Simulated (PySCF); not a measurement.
# C₄H₁₄OSSi₂: what the fields show

```yaml
atoms:
  - { symbol: C, position_ang: [-4.1145, 0.6852, -0.0831] }
  - { symbol: C, position_ang: [-2.6792, 1.0793, -0.4049] }
  - { symbol: Si, position_ang: [-1.4334, -0.0395, 0.4771] }
  - { symbol: O, position_ang: [-1.6243, -1.6229, 0.1491] }
  - { symbol: S, position_ang: [0.5225, 0.5965, -0.1441] }
  - { symbol: C, position_ang: [1.5159, -0.7151, 0.6597] }
  - { symbol: Si, position_ang: [3.1420, -0.9793, -0.2995] }
  - { symbol: C, position_ang: [4.1012, 0.6526, -0.3556] }
  - { symbol: H, position_ang: [-4.3003, -0.3511, -0.3564] }
  - { symbol: H, position_ang: [-4.3077, 0.7897, 0.9814] }
  - { symbol: H, position_ang: [-4.8213, 1.3137, -0.6221] }
  - { symbol: H, position_ang: [-2.5183, 2.1175, -0.1167] }
  - { symbol: H, position_ang: [-2.5269, 1.0363, -1.4857] }
  - { symbol: H, position_ang: [-1.5271, -0.0691, 1.9286] }
  - { symbol: H, position_ang: [-1.6203, -1.9643, -0.7425] }
  - { symbol: H, position_ang: [1.6877, -0.3997, 1.6864] }
  - { symbol: H, position_ang: [0.9145, -1.6194, 0.6805] }
  - { symbol: H, position_ang: [3.8917, -2.0247, 0.4123] }
  - { symbol: H, position_ang: [2.8027, -1.4423, -1.6500] }
  - { symbol: H, position_ang: [3.4702, 1.4486, -0.7414] }
  - { symbol: H, position_ang: [4.4379, 0.9502, 0.6340] }
  - { symbol: H, position_ang: [4.9766, 0.5773, -0.9933] }
```

Geometry: GFN2-xTB.

The calculation used PBE0/pcSseg-1, SCF density, gas phase, non-relativistic (PySCF).

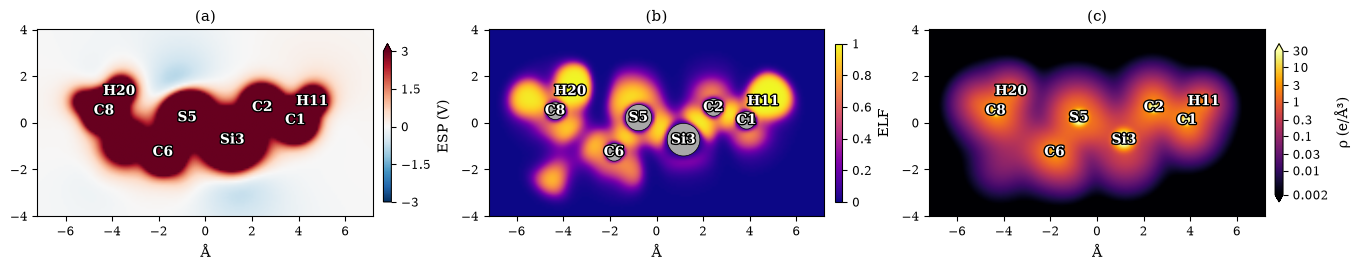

Figure 1. (a) molecular electrostatic potential; (b) ELF; (c) total electron density on the plane of atoms C2, Si3 and S5. Grey discs cover the atomic cores in the ELF map.

Q: What does the map show?

A:
- Atoms in the plane: C, Si, S and H.
- C–C (1.52 Å): ρ is about 1.6 e/Å³ halfway; the ELF peaks at about 0.95 between the atoms; localised, covalent bonding.
- C–S (1.83 Å): ρ at the midpoint is about 1.2 e/Å³; the ELF peaks at about 0.90 between the atoms, as expected for a shared electron pair.
- C–Si (1.89 Å): ρ at the midpoint is about 0.95 e/Å³; the ELF peaks at about 0.95 between the atoms: a covalent bond.
- Si–S (2.15 Å): ρ is about 0.85 e/Å³ halfway; the ELF peaks at about 0.95 between the atoms (a covalent bond).
- C–H (1.09 Å): ρ is about 2 e/Å³ halfway; the ELF climbs to about 1 towards the hydrogen, as it does in any bond to H: a covalent bond by its length.
- The ELF also peaks beside S5, away from the bonds: lone-pair regions.
- In this plane, outside the dense part of the molecule, the potential is most negative (−0.8 V) near S5.

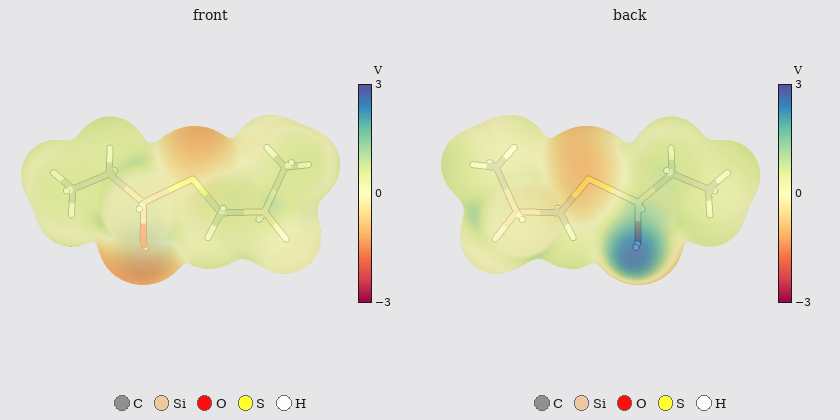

Figure 2. The molecular electrostatic potential painted on the density surface at 0.002 e/bohr³, seen from the front and from behind; red is negative and blue positive.

Q: Describe the electrostatic potential map.

A: The most negative region (about −1.3 V, or −30 kcal/mol for a unit charge) lies over O4, the most positive (about +2.5 V, or +58 kcal/mol for a unit charge) over H15. O4 is a likely acceptor of a hydrogen bond.

Q: What dipole moment does the calculation give?

A: Its dipole moment is 0.98 D.

Timing: the PBE0/pcSseg-1 NMR shielding run behind this (22 atoms in its input) took 69 s of wall time on one thread of Arm Neoverse V1, with a peak memory of 1.1 GiB. The host was shared with other jobs.
